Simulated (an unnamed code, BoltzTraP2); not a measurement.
# KAgCl2 (invented, alpha-NaFeO2 type): deformation potentials from strained cells

Aim: how do the band edges of KAgCl2 (invented, alpha-NaFeO2 type) move and split under small strains? The cell was relaxed beforehand at this level; its volume lies 9.0 % under that of the starting entry.

Calculated with the unnamed code; DFT PBE, scalar-relativistic, plane waves, PAW.

### 1. The structure

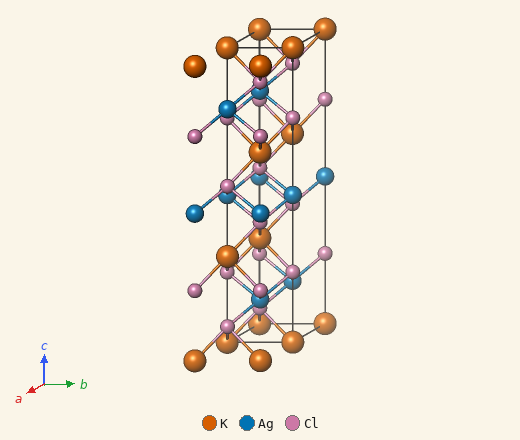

The cell as given, from a free direction (potassium orange, silver blue, chlorine pink). 2×1×1 cells are drawn. This picture shows the conventional cell, with its axes. Bonds to atoms that aren't drawn are left out. Some periodic images of atoms are drawn too.

### 2. Tighter thresholds

The runs that follow take small differences, which need a base closer to rest than an ordinary relaxation gives.

Contents of input.yaml:

```yaml
crystal:
  lattice:
    - [2.1284554192, 1.228864151, 6.7379548424]
    - [-2.1284554192, 1.228864151, 6.7379548424]
    - [0.0, -2.4577287766, 6.7379547559]
  atoms:
    - { symbol: K, position: [1.0, 0.0, 0.0] }
    - { symbol: Ag, position: [0.5, 0.5, 0.5] }
    - { symbol: Cl, position: [0.2382238353, 0.2382238353, 0.2382238353] }
    - { symbol: Cl, position: [0.7617761647, 0.7617761647, 0.7617761647] }
kpoints:
  mp_grid: { grid: [6, 6, 6] }
hamiltonian:
  xc: pbe
scf:
  occupations: { method: fixed }
output:
  forces: true
  stress: true
  eigenvalues: true
relax:
  adjacent_minimum: "off"
  f_tol: 0.001
  max_steps: 60
  cell: { stress_tol: 0.01 }
```

Launch:

```
$ dft run input.yaml --threads 2 --pin off --max-ram 5120MiB --backend cpu --events-out ev --progress --plain --runs-dir out
```

Numbers of over 12 decimals in the logs are rounded to 6 here.

The program printed:

```text
[...]
cell:  # Å, volume = 105.7903 Å³
    - [2.128960, 1.229156, 6.737829]
    - [-2.128960, 1.229156, 6.737829]
    - [0, -2.458312, 6.737829]
  atoms:
    - { symbol: K, position: [1.0, 0.0, 5.551115123125783e-17] }
    - { symbol: Ag, position: [0.500000, 0.500000, 0.500000] }
    - { symbol: Cl, position: [0.238248, 0.238248, 0.238248] }
    - { symbol: Cl, position: [0.761752, 0.761752, 0.761752] }
[key lines of the parts left out:]
SCF converged after 5 iterations
Free energy (F): -11292.039259 eV
Fermi energy:    4.190744 eV
P = ⅓ Tr σ = 0.0043 GPa (0.043 kbar)
```

It took 3.6 s on 2 threads of Intel Xeon Platinum 8488C (Sapphire Rapids), shared host; peak memory 0.48 GiB; 6.9 s of CPU time.

Little changed from the start: no atom moved by 0.005 Å and no cell edge by 0.1 %.

Numbers from this step:

```
free energy                         : -11292.0393 eV
pressure                            : 0.004289 GPa
energy per atom                     : -2823.0098 eV
volume per atom                     : 26.45 Å³
VBM k                               : -0.5, -0.5, -0.5
CBM k                               : 0, 0, 0
gap on the ground-state mesh        : 2.533 eV
direct gap on the ground-state mesh : 2.636 eV
```

### 3. Effective masses

The curvature is taken from levels at small steps around each extremum, in 13 directions and at two step lengths.

Contents of input.yaml:

```yaml
crystal:
  lattice:
    - [2.1289604597, 1.2291557364, 6.7378293871]
    - [-2.1289604597, 1.2291557364, 6.7378293871]
    - [0.0, -2.4583119471, 6.7378293006]
  atoms:
    - { symbol: K, position: [1.0, 0.0, 0.0] }
    - { symbol: Ag, position: [0.5, 0.5, 0.5] }
    - { symbol: Cl, position: [0.2382482572, 0.2382482572, 0.2382482572] }
    - { symbol: Cl, position: [0.7617517428, 0.7617517428, 0.7617517428] }
kpoints:
  mp_grid: { grid: [6, 6, 6] }
hamiltonian:
  xc: pbe
scf:
  occupations: { method: gaussian, width: 0.01 }
  n_extra_bands: 10
output:
  eigenvalues: true
  eigenstates:
    kpoints:
      - [0.0, 0.0, 0.0]
      - [0.002710677, -0.002710677, 0.0]
      - [0.00156501, 0.00156501, -0.00313002]
      - [0.008578871, 0.008578871, 0.008578871]
      - [0.003023367, -0.000810109, -0.002213258]
      - [0.000810109, -0.003023367, 0.002213258]
      - [0.007982916, 0.00414944, 0.006066178]
      - [-0.00414944, -0.007982916, -0.006066178]
      [... 151 more points cut here ...]
checkpoint:
  read: start.run
  write: ck
  compress: false
  write_wavefunctions: false
  write_every: 100000
```

The program printed:

```text
Warning: checkpoint.read: basis.xc_grid differs: saved 2, current 1 (points along each axis for each point of the dense box; where the key is left out runs that use forces, runs that use the stress, dielectric runs by a finite field, finite-displacement phonons, runs of phonons.displacement_patterns under a GGA or a meta-GGA, phonons by method: dfpt, dielectric runs by the response, runs on support functions, runs on [...]
[...]
--- Band table (eV; the first three rows and the last of 32) ---
  k-point 0: bands = [... 17 lower, 2.9131, 2.9906, 4.0879, 4.0879, 6.7234, 9.5593, 10.8464, 12.0347, ... 6 higher]
  k-point 1: bands = [... 17 lower, 2.9626, 3.0922, 3.9564, 4.0589, 7.4098, 9.9256, 10.8377, 11.5266, ... 6 higher]
  k-point 2: bands = [... 17 lower, 2.9329, 3.0360, 3.8032, 4.0766, 8.4246, 9.9883, 10.8212, 11.8142, ... 6 higher]
  k-point 31: bands = [... 17 lower, 2.6796, 3.0163, 4.1907, 4.1907, 7.6763, 8.9167, 10.3977, 11.7007, ... 6 higher]
[key lines of the parts left out:]
SCF converged after 2 iterations
Free energy (F): -11292.039274 eV
Fermi energy:    5.457087 eV
```

Wall time 5.4 s (2 threads); peak memory 0.56 GiB; 11 s of CPU time.

Numbers from this step:

| Item | Value |
| --- | --- |
| gap | 2.533 eV |
| least direct gap at the extrema | 2.635 eV |

Principal masses from central differences at 0.008 and 0.03 1/Å; none where several bands meet, where no mass tensor could be fitted or where the gap at the point is too small for a parabola. Band extrema:

```
      band  point    k1    k2    k3  valleys in the zone  degeneracy  E - E_VBM (eV)  direct gap there (eV)  m1 (m_e)  m2 (m_e)  m3 (m_e)  DOS mass of one valley (m_e)  conductivity mass (m_e)  non-parabolicity (1/eV)
conduction      Γ     0     0     0                    1           1           2.533                  2.635      0.38      0.38     0.436                         0.397                    0.397                        -
   valence      T  -0.5  -0.5  -0.5                    1           2               0                  3.486         -         -         -                             -                        -                        -
   valence      L     0     0  -0.5                    3           1         -0.0784                  4.694      1.04      3.57      24.6                          4.51                     2.34                        -
```

The refined gap is 2.533 eV, within a few meV of the value on the ground-state mesh.

### 4. Strained cell: uniform, +0.5 %

Uniform scaling of the cell gives the volume potentials and the stiffness against it.

The cell differs from the one that the last finished run ended in (a 7.172 → 7.208 Å, b 7.172 → 7.208 Å, c 7.172 → 7.208 Å).

Contents of input.yaml:

```yaml
crystal:
  lattice:
    - [2.139605262, 1.235301515, 6.7715185341]
    - [-2.139605262, 1.235301515, 6.7715185341]
    - [0.0, -2.4706035069, 6.7715184471]
  atoms:
    - { symbol: K, position: [1.0, 0.0, 0.0] }
    - { symbol: Ag, position: [0.5, 0.5, 0.5] }
    - { symbol: Cl, position: [0.2382482572, 0.2382482572, 0.2382482572] }
    - { symbol: Cl, position: [0.7617517428, 0.7617517428, 0.7617517428] }
kpoints:
  mp_grid: { grid: [6, 6, 6] }
hamiltonian:
  xc: pbe
scf:
  occupations: { method: gaussian, width: 0.01 }
  n_extra_bands: 8
output:
  forces: true
  stress: true
  eigenvalues: true
  eigenstates: { kpoints: [[0.0, 0.0, 0.0], [0.5, 0.5, 0.5]] }
  write_potential: true
  volumetric_format: npy
relax:
  adjacent_minimum: "off"
  f_tol: 0.002
  max_steps: 30
```

The program printed:

```text
[...]
--- Relaxed structure (2 steps of the walk, 2 accepted, 0 SCFs on fresh bases) ---
  F+E_penalty+E_count = -11292.03737102 eV   max|allowed force component| = 1.698e-4 eV/Å
  atoms:
    - { symbol: K, position: [1.0, 5.551115123125783e-17, 0.0] }
    - { symbol: Ag, position: [0.5, 0.5, 0.5] }
    - { symbol: Cl, position: [0.238138, 0.238138, 0.238138] }
    - { symbol: Cl, position: [0.761862, 0.761862, 0.761862] }
[key lines of the parts left out:]
SCF converged after 5 iterations
Free energy (F): -11292.037371 eV
Fermi energy:    5.278540 eV
P = ⅓ Tr σ = -0.3786 GPa (-3.786 kbar)
```

It took 3.6 s on 2 threads; peak memory 0.49 GiB.

Hardly anything moved in the relaxation; the energy changed by under 0.2 meV an atom.

From the run's Fermi level; bands 1 to 21 are filled. Levels at the listed points:

```
 k1   k2   k3  band 19 (eV)  band 20 (eV)  band 21 (eV)  band 22 (eV)  band 23 (eV)  band 24 (eV)
  0    0    0        -2.437        -1.356        -1.356         1.258          4.12         5.373
0.5  0.5  0.5        -2.412        -1.258        -1.258         2.193         3.452         4.963
```

The pressure is -0.38 GPa.

### 5. Strained cell: uniform, -0.5 %

The opposite sign, so that central differences cancel the even orders.

The cell differs from the one that the last finished run ended in (a 7.208 → 7.136 Å, b 7.208 → 7.136 Å, c 7.208 → 7.136 Å).

input.yaml: that of step 4 with these lines changed.

```diff
@@ -2,5 +2,5 @@
   lattice:
-    - [2.139605262, 1.235301515, 6.7715185341]
-    - [-2.139605262, 1.235301515, 6.7715185341]
-    - [0.0, -2.4706035069, 6.7715184471]
+    - [2.1183156574, 1.2230099577, 6.7041402402]
+    - [-2.1183156574, 1.2230099577, 6.7041402402]
+    - [0.0, -2.4460203874, 6.7041401541]
   atoms:
```

The program printed:

```text
[...]
Crystal: 4 atoms, lattice volume = 104.211 Å³
Basis set: ecut = 420 eV, 2027 PW (Γ), FFT grids on a1−a2, a2, −a2+a3, exchange–correlation on 60×96×60 points (8 copies of the dense FFT grid, shifted against one another)
Bands: 29, of which v1, the nominal top of the filled ones, is band 21 counted from 1 (20 counted from 0)
Symmetry: 12 space group operations
[...]
--- Relaxed structure (2 steps of the walk, 2 accepted, 0 SCFs on fresh bases) ---
  F+E_penalty+E_count = -11292.03720745 eV   max|allowed force component| = 8.221e-4 eV/Å
  atoms:
    - { symbol: K, position: [1.0, 5.551115123125783e-17, 0.0] }
    - { symbol: Ag, position: [0.500000, 0.500000, 0.500000] }
    - { symbol: Cl, position: [0.238364, 0.238364, 0.238364] }
    - { symbol: Cl, position: [0.761636, 0.761636, 0.761636] }
[key lines of the parts left out:]
SCF converged after 5 iterations
Free energy (F): -11292.037207 eV
Fermi energy:    5.639461 eV
P = ⅓ Tr σ = 0.4188 GPa (4.188 kbar)
```

Run time: 3.7 s. Hardware: 2 threads; peak memory 0.48 GiB; 6.9 s of CPU time.

No atom moved by 0.005 Å in the relaxation.

From the run's Fermi level; bands 1 to 21 are filled. Levels at the listed points:

```
 k1   k2   k3  band 19 (eV)  band 20 (eV)  band 21 (eV)  band 22 (eV)  band 23 (eV)  band 24 (eV)
  0    0    0        -2.497        -1.383        -1.383         1.275         4.084         5.404
0.5  0.5  0.5        -2.471        -1.275        -1.275         2.246         3.466         4.919
```

The pressure is 0.42 GPa.

### 6. Strained cell: along x, +0.5 %

A stretch along x gives the potentials and stresses for that axis.

The cell differs from the one that the last finished run ended in (a 7.136 → 7.175 Å, b 7.136 → 7.175 Å, c 7.136 → 7.172 Å).

input.yaml: that of step 5 with these lines changed.

```diff
@@ -2,5 +2,5 @@
   lattice:
-    - [2.1183156574, 1.2230099577, 6.7041402402]
-    - [-2.1183156574, 1.2230099577, 6.7041402402]
-    - [0.0, -2.4460203874, 6.7041401541]
+    - [2.139605262, 1.2291557364, 6.7378293871]
+    - [-2.139605262, 1.2291557364, 6.7378293871]
+    - [0.0, -2.4583119471, 6.7378293006]
   atoms:
```

The program printed:

```text
[...]
Crystal: 4 atoms, lattice volume = 106.319 Å³
Basis set: ecut = 420 eV, 2063 PW (Γ), FFT grids on a1−a2, a2, −a2+a3, exchange–correlation on 60×96×60 points (8 copies of the dense FFT grid, shifted against one another)
Bands: 29, of which v1, the nominal top of the filled ones, is band 21 counted from 1 (20 counted from 0)
Symmetry: 4 space group operations
[...]
--- Relaxed structure (3 steps of the walk, 3 accepted, 0 SCFs on fresh bases) ---
  F+E_penalty+E_count = -11292.03903555 eV   max|allowed force component| = 6.701e-4 eV/Å
  atoms:
    - { symbol: K, position: [1.000000, 0.0, -5.551115123125783e-17] }
    - { symbol: Ag, position: [0.500000, 0.500000, 0.500000] }
    - { symbol: Cl, position: [0.239377, 0.239377, 0.235798] }
    - { symbol: Cl, position: [0.760623, 0.760623, 0.764202] }
[key lines of the parts left out:]
SCF converged after 6 iterations
Free energy (F): -11292.039036 eV
Fermi energy:    5.401540 eV
P = ⅓ Tr σ = -0.1288 GPa (-1.288 kbar)
```

Elapsed: 10 s, on 2 threads; peak memory 0.54 GiB.

Step by step:

```
step  energy less that of the first step (eV)  largest force component (eV/Å)
   1                                   0.0000                          0.0083
   2                                   0.0000                          0.0063
   3                                  -0.0001                          0.0007
```

The run keeps the 4 symmetry operations that it works with, so distortions that break them were not tested.

The relaxed structure:

```xyz
4
Lattice="2.1396 1.2292 6.7378 -2.1396 1.2292 6.7378 0.0000 -2.4583 6.7378" Properties=species:S:1:pos:R:3 pbc="T T T"
K     2.1396    1.2292    6.7378
Ag    0.0000    0.0000   10.1067
Cl    0.0000    0.0088    4.8145
Cl    0.0000   -0.0088   15.3990
```

From the run's Fermi level; bands 1 to 21 are filled. Levels at the listed points:

```
 k1   k2   k3  band 19 (eV)  band 20 (eV)  band 21 (eV)  band 22 (eV)  band 23 (eV)  band 24 (eV)
  0    0    0        -2.462        -1.383        -1.358         1.257           4.1         5.392
0.5  0.5  0.5        -2.437        -1.282        -1.257         2.204         3.453          4.95
```

From the first step to the last the energy fell by 0.000 eV, and the largest move was 0.009 Å (Cl3 and 1 other atom alike).

### 7. Strained cell: along x, -0.5 %

The opposite sign, so that central differences cancel the even orders.

The cell differs from the one that the last finished run ended in (γ 34.7 → 34.4°; other edges change by under 0.2 %).

input.yaml: that of step 6 with these lines changed.

```diff
@@ -2,4 +2,4 @@
   lattice:
-    - [2.139605262, 1.2291557364, 6.7378293871]
-    - [-2.139605262, 1.2291557364, 6.7378293871]
+    - [2.1183156574, 1.2291557364, 6.7378293871]
+    - [-2.1183156574, 1.2291557364, 6.7378293871]
     - [0.0, -2.4583119471, 6.7378293006]
```

The program printed:

```text
[...]
Crystal: 4 atoms, lattice volume = 105.261 Å³
Basis set: ecut = 420 eV, 2055 PW (Γ), FFT grids on a1−a2, a2, −a2+a3, exchange–correlation on 60×96×60 points (8 copies of the dense FFT grid, shifted against one another)
Bands: 29, of which v1, the nominal top of the filled ones, is band 21 counted from 1 (20 counted from 0)
Symmetry: 4 space group operations
[...]
--- Relaxed structure (3 steps of the walk, 3 accepted, 0 SCFs on fresh bases) ---
  F+E_penalty+E_count = -11292.03898302 eV   max|allowed force component| = 7.302e-5 eV/Å
  atoms:
    - { symbol: K, position: [1.000000, -5.551115123125783e-17, -1.1102230246251565e-16] }
    - { symbol: Ag, position: [0.500000, 0.500000, 0.500000] }
    - { symbol: Cl, position: [0.237161, 0.237161, 0.240590] }
    - { symbol: Cl, position: [0.762839, 0.762839, 0.759410] }
[key lines of the parts left out:]
SCF converged after 5 iterations
Free energy (F): -11292.038983 eV
Fermi energy:    5.526355 eV
P = ⅓ Tr σ = 0.1439 GPa (1.439 kbar)
```

Wall time 9.7 s (2 threads); peak memory 0.54 GiB.

Step by step:

```
step  energy less that of the first step (eV)  largest force component (eV/Å)
   1                                   0.0000                          0.0082
   2                                   0.0000                          0.0061
   3                                  -0.0001                          0.0001
```

Forces are held to the 4 operations that the run works with; a distortion that breaks them can't arise in this run.

The relaxed structure:

```
K Ag Cl
1.0
     2.11832    1.22916    6.73783
    -2.11832    1.22916    6.73783
     0.00000   -2.45831    6.73783
K Ag Cl
1 1 2
Direct
  0.00000 0.00000 0.00000
  0.50000 0.50000 0.50000
  0.23716 0.23716 0.24059
  0.76284 0.76284 0.75941
```

From the run's Fermi level; bands 1 to 21 are filled. Levels at the listed points:

```
 k1   k2   k3  band 19 (eV)  band 20 (eV)  band 21 (eV)  band 22 (eV)  band 23 (eV)  band 24 (eV)
  0    0    0        -2.484        -1.393        -1.368         1.264         4.091         5.373
0.5  0.5  0.5        -2.458        -1.289        -1.264         2.223         3.453         4.916
```

### 8. Strained cell: along z, +0.5 %

A stretch along z gives the potentials and stresses for that axis.

The cell differs from the one that the last finished run ended in (a 7.169 → 7.204 Å, b 7.169 → 7.204 Å, c 7.172 → 7.204 Å).

input.yaml: that of step 7 with these lines changed.

```diff
@@ -2,5 +2,5 @@
   lattice:
-    - [2.1183156574, 1.2291557364, 6.7378293871]
-    - [-2.1183156574, 1.2291557364, 6.7378293871]
-    - [0.0, -2.4583119471, 6.7378293006]
+    - [2.1289604597, 1.2291557364, 6.7715185341]
+    - [-2.1289604597, 1.2291557364, 6.7715185341]
+    - [0.0, -2.4583119471, 6.7715184471]
   atoms:
```

The program printed:

```text
[...]
Crystal: 4 atoms, lattice volume = 106.319 Å³
Basis set: ecut = 420 eV, 2069 PW (Γ), FFT grids on a1−a2, a2, −a2+a3, exchange–correlation on 60×100×60 points (8 copies of the dense FFT grid, shifted against one another)
Bands: 29, of which v1, the nominal top of the filled ones, is band 21 counted from 1 (20 counted from 0)
Symmetry: 12 space group operations
[...]
--- Relaxed structure (2 steps of the walk, 2 accepted, 0 SCFs on fresh bases) ---
  F+E_penalty+E_count = -11292.03897210 eV   max|allowed force component| = 3.497e-5 eV/Å
  atoms:
    - { symbol: K, position: [1.0, -5.551115123125783e-17, 0.0] }
    - { symbol: Ag, position: [0.5, 0.5, 0.500000] }
    - { symbol: Cl, position: [0.2382482572, 0.2382482572, 0.238248] }
    - { symbol: Cl, position: [0.761752, 0.761752, 0.7617517428] }
[key lines of the parts left out:]
SCF converged after 2 iterations
Free energy (F): -11292.038972 eV
Fermi energy:    5.401989 eV
P = ⅓ Tr σ = -0.1194 GPa (-1.194 kbar)
```

Run time: 3.3 s. Hardware: 2 threads; peak memory 0.48 GiB; 5.9 s of CPU time.

From the run's Fermi level; bands 1 to 21 are filled. Levels at the listed points:

```
 k1   k2   k3  band 19 (eV)  band 20 (eV)  band 21 (eV)  band 22 (eV)  band 23 (eV)  band 24 (eV)
  0    0    0        -2.458        -1.365        -1.365         1.265         4.111         5.354
0.5  0.5  0.5        -2.432        -1.265        -1.265         2.211         3.453         4.928
```

[end of part 1 of 2]

[Launcher and loader lines and one remark on files are left out of these logs.]

[Logs are printed without paths, hosts, clocks, repeated set-up lines and the standing remarks that a program may print on its own settings, such as how far it seeks lower states.]

[Hosts, paths, dates, database ids (printed as entryN), source tags and the programs' standing remarks are cut or masked in the printed files.]
